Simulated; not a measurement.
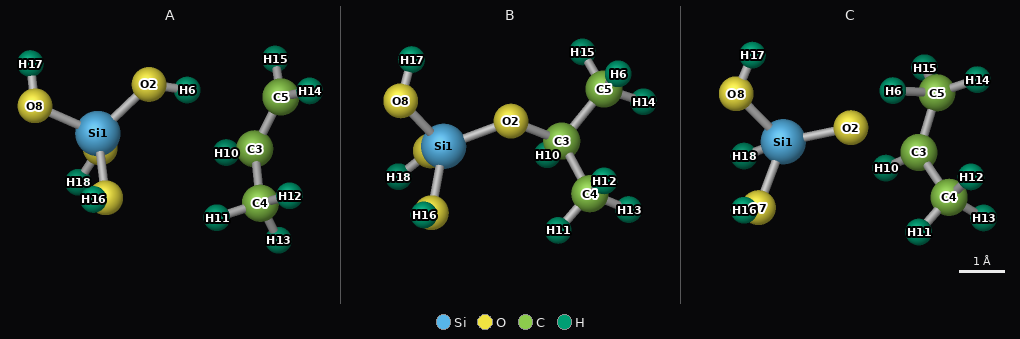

Three geometries of C₃H₁₀O₄Si: a saddle point and the two relaxed ends that it joins, in shuffled order. Style: ball-and-stick. Shown from a free direction. Sticks join atoms that are closer than about 1.2 times the sum of their covalent radii (a little more with hydrogen).

Stationary points at PBE0-D4/def2-TZVP, single-point energies with PBE0-D4 (def2-TZVPP where no basis is named). The energies are electronic, without zero-point or thermal terms, and both ends are the relaxed geometries reached downhill from the saddle, with any fragments still in contact.

Q: Identify the saddle point and describe the reaction.

A: Frame C is the saddle point. Counted by bonded pieces, B holds C₃H₁₀O₄Si and A holds C₃H₆ + SiH₄O₄. From B over the saddle to A, a bond forms: H–O (2.63 → 1.41 → 0.97 Å). Bonds break: C–O (1.43 → 2.12 → 3.23 Å), C–H (1.09 → 1.28 → 2.32 Å). The saddle has one imaginary mode, 1592i cm⁻¹. With PBE0-D4 the barrier is 62.7 kcal/mol from B and 49.1 kcal/mol from A, and A lies 13.6 kcal/mol above B.

Wall time of the runs with 18 atoms in the input: PBE0-D4/def2-TZVPP (3 runs), 1.7 to 2.9 s each; PBE0-D4/def2-TZVP vibrational analysis (2 runs), 1.8 to 1.9 min each. They ran on one NVIDIA H100 GPU, with 2 threads of AMD EPYC 7R13. Each time covers all that its run computed. The hosts and some GPUs were shared, and the program was a development build.
